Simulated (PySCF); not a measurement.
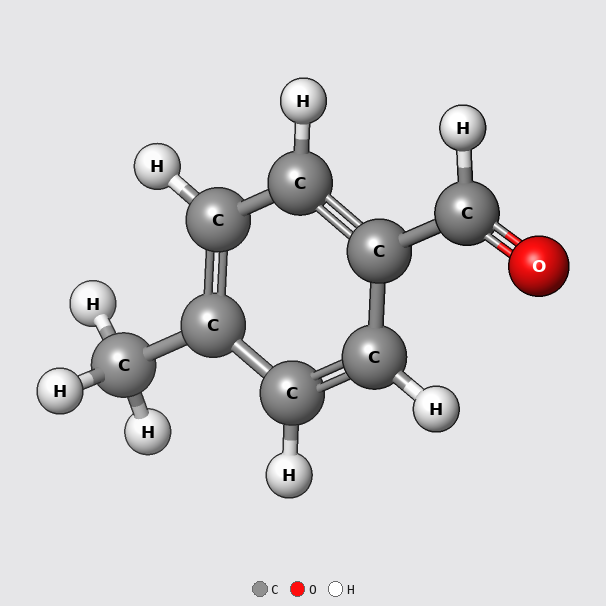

The geometry was computed by an optimisation with GFN2-xTB. No frequency run is at hand to confirm it as a minimum. Method: PBE0/def2-SVPD, gas phase (PySCF 2.14.0). Excitations: vertical, linear response.

### Give the brightest of the 6 lowest singlets at this level.

5.12 eV.

### What is the HOMO energy (Kohn–Sham orbital)?

−7.48 eV.

### What is the LUMO energy (Kohn–Sham orbital)?

−1.84 eV.

### Give the dipole moment at this level.

4.12 D.

The TDDFT PBE0/def2-SVPD run behind this (17 atoms in its input) needed 48 s on one thread of Arm Neoverse V1, with a peak memory of 0.94 GiB. The host was shared, so the time is rough.
